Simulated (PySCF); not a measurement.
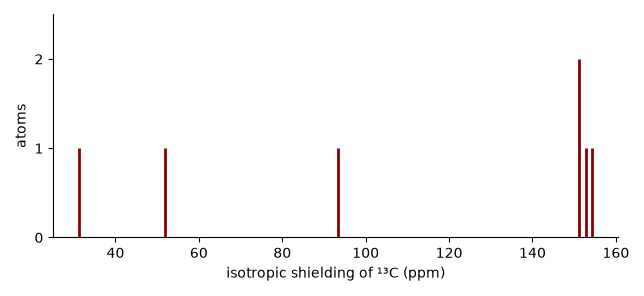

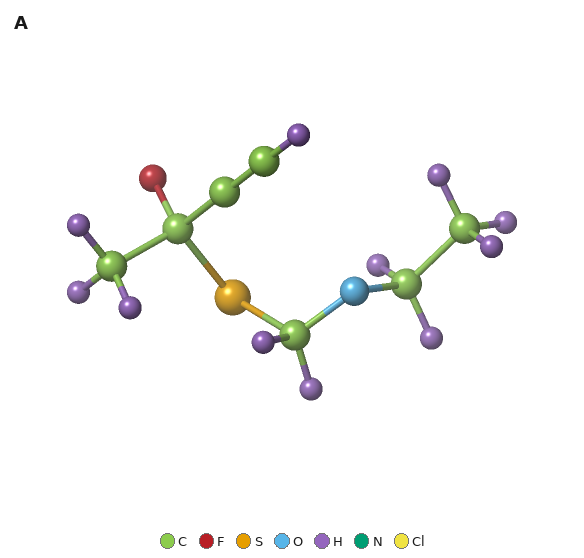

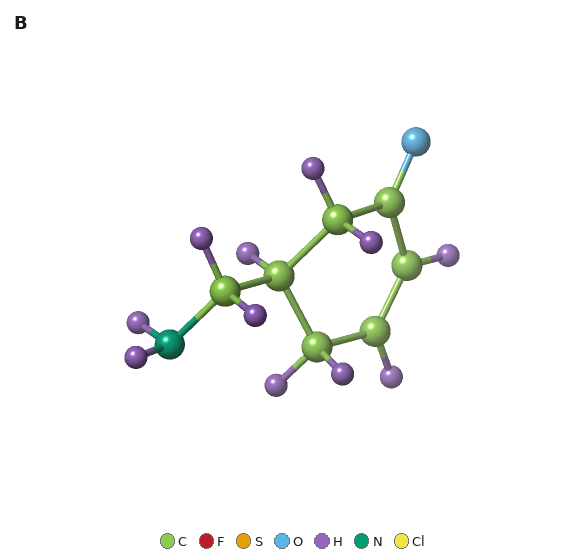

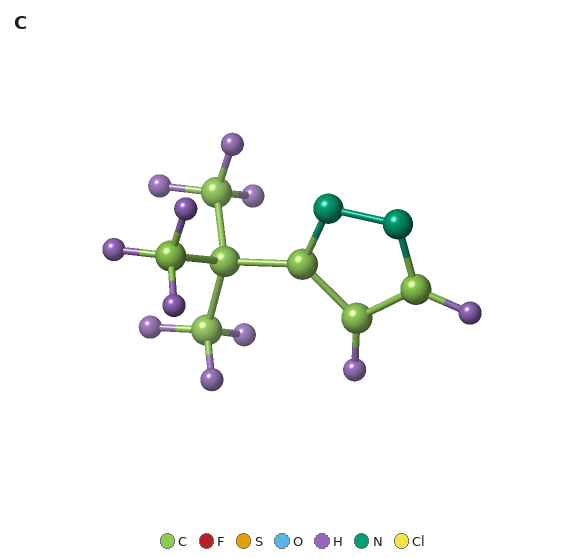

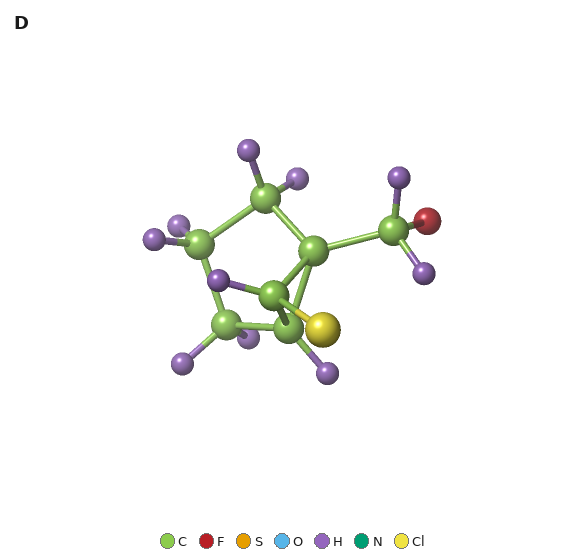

The sticks are computed shieldings of one of the molecules, for one fixed geometry (GFN2-xTB) with near-equal lines merged to their mean. Low shielding means a high chemical shift. Method: GIAO PBE0/pcSseg-1 NMR shielding, non-relativistic, gas phase (PySCF 2.14.0).

> Match the spectrum to a structure.

C, `CC(C)(C)c1ccn[n-]1`. Its 7 C atoms give lines at 31.2, 51.8, 93.3, 151.2 (2 atoms), 152.7, 154.4 ppm.

Time and hardware: 4 timed runs behind this (PBE0/pcSseg-1 NMR shielding; inputs of 19 to 21 atoms) took 35 to 51 s of wall time each, on one thread (processor not recorded).
